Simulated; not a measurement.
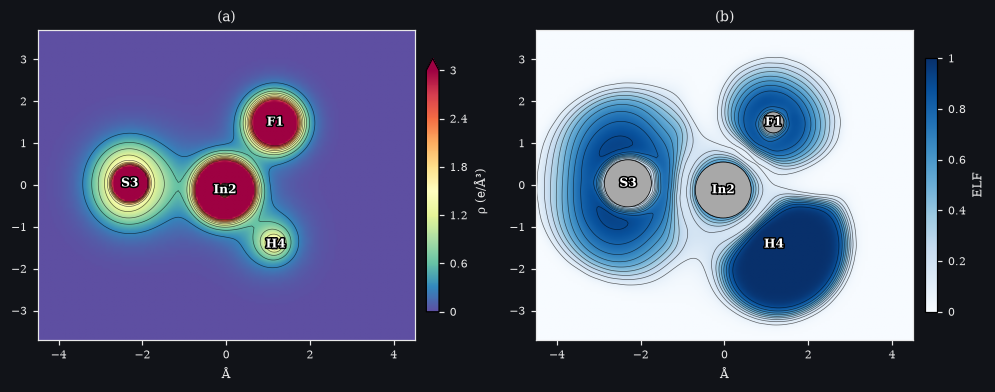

FHInS (SMILES [F][InH][S-]) (charge −1). (a) electron density; (b) ELF on the molecular plane. Grey discs cover the atomic cores in the ELF map.

Core potentials replace the inner electrons of In.

Level of theory: RHF/def2-SVP.

Q: Describe what can be read from this map.

A: Atoms in the plane: F, In, S and H. In–F (2.01 Å): the density is about 0.59 e/Å³ at the midpoint; the ELF peaks at about 0.85 in the valence shell of F, 0.6 Å from its nucleus, and drops to about 0.10 between the two atoms. In–S (2.28 Å): the density is about 0.61 e/Å³ at the midpoint; the ELF peaks at about 0.75 in the valence shell of S, 0.9 Å from its nucleus, and drops to about 0.15 between the two atoms. In–H (1.77 Å): ρ at the midpoint is about 0.99 e/Å³; the ELF climbs to about 1 towards the hydrogen. The ELF also peaks beside S3 and F1, away from the bonds: lone-pair regions.

The run behind this (4 atoms in its input) needed 5.2 s (wall time) on one thread of Arm Neoverse V1, with a peak memory of 0.12 GiB. The host was shared, so the time is rough. The program was a development build.
